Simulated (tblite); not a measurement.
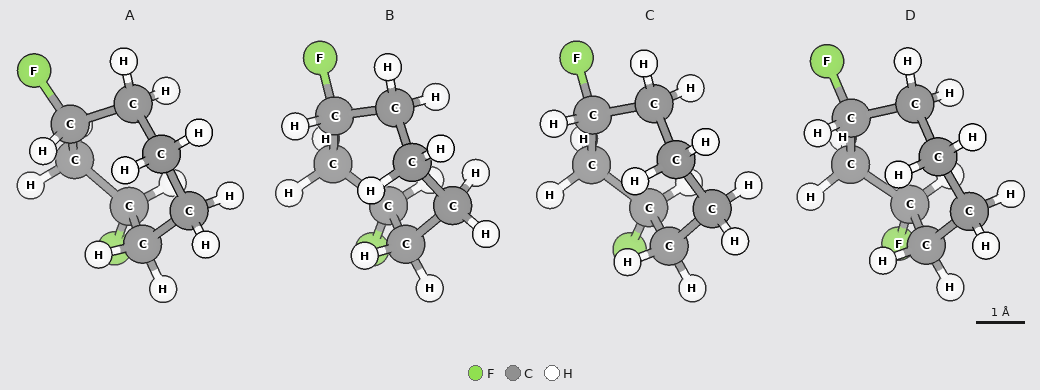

4 geometries from one relaxation of C₇H₁₂F₂, in shuffled order. A ball-and-stick model, seen from a free direction.

Level of theory: GFN2-xTB geometry optimisation, gas phase (tblite). 

Q: Put them in the order of the run, from the start to the converged end.

A: B, C, D, A. They are steps 0, 13, 65, 97, at +20.6 kcal/mol, +2.21 kcal/mol, +0.56 kcal/mol relative to the last. The atom that moves furthest after the best rigid fit is an F atom (0.75 Å). Largest moves by element: F 0.75 Å, H 0.63 Å, C 0.26 Å. Near-neighbour distances that change, for instance: C–C 1.469 → 1.528 Å, C–H 1.121 → 1.092 Å, C–C 1.502 → 1.528 Å, C–H 1.090 → 1.098 Å. Bond angles that change, for instance: C–C–C 105.4° → 114.3°, H–C–H 113.5° → 107.4°, C–C–C 106.7° → 112.4°. Groups turn about C–C by about 30°, C–C by about 30°, C–C by about 20°. The energy falls by 20.6 kcal/mol in 97 geometry steps. Cost: 1 s on 1 thread of Arm Neoverse N1, with other jobs on the host.
